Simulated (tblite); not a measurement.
## C3H7ClF3GaS: nudged elastic band

- system: C3H7ClF3GaS
- method: GFN2-xTB climbing-image nudged elastic band, gas phase (tblite 0.8.0)

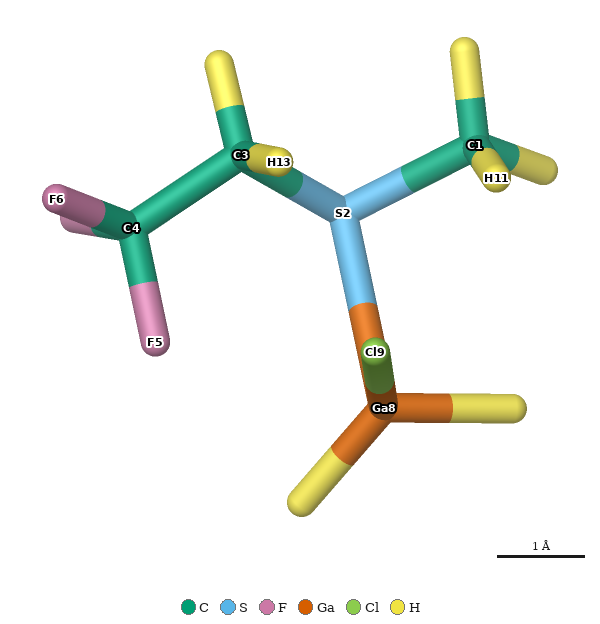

**Figure 1.** The structure (stick view, seen on its broad side; atoms are numbered from 1 in the order of the input). Sticks mark near contacts. Bond lengths as drawn: Cl–Ga 2.11 Å, C–C 1.51 Å, C–F 1.33 to 1.35 Å, C–H 1.09 Å, C–S 1.81 to 1.83 Å, Ga–H 1.54 to 1.57 Å and Ga–S 2.62 Å.

The input:
```
{"job": {"xc": "GFN2-xTB", "basis": "xTB", "kind": "neb"}, "charge": 0, "multiplicity": 1}
C     -1.216197    -1.413293    -1.125768
S      0.207222    -0.291610    -1.137151
C      0.941591    -0.736943     0.476204
C      1.899912     0.363754     0.873733
F      1.296669     1.572232     0.861901
F      2.381327     0.184148     2.105217
F      2.948871     0.457551     0.052878
Ga    -1.198324     1.726664    -0.245831
Cl    -1.726843     1.032461     1.671802
H     -0.860941    -2.435217    -1.037296
H     -1.894137    -1.153157    -0.310948
H     -1.717107    -1.275907    -2.081020
H      0.154418    -0.799243     1.233923
H      1.489226    -1.676133     0.388576
H     -0.388007     3.021429    -0.440629
H     -2.325279     1.432207    -1.297001
```

The first line tells a small driver script what to run in tblite; the rest is the geometry in Å.

Machine: 1 CPU thread, shared host.

Command:
```bash
OMP_NUM_THREADS=1 python <driver script> task.json out
```

The program's output:
```
image   E - E0 / eV
  0       0.0000
  1       0.1084
  2       0.2538
  3       0.3752
  4       0.2554
  5       0.0864
  6      -0.0211
```

Key numbers:

```csv
quantity,value
outcome,converged
forward barrier,0.375 eV
wall time,2.1 s
peak memory,0.2 GiB
```

Hardware used: one thread of Arm Neoverse V2. The machine was shared with other jobs.
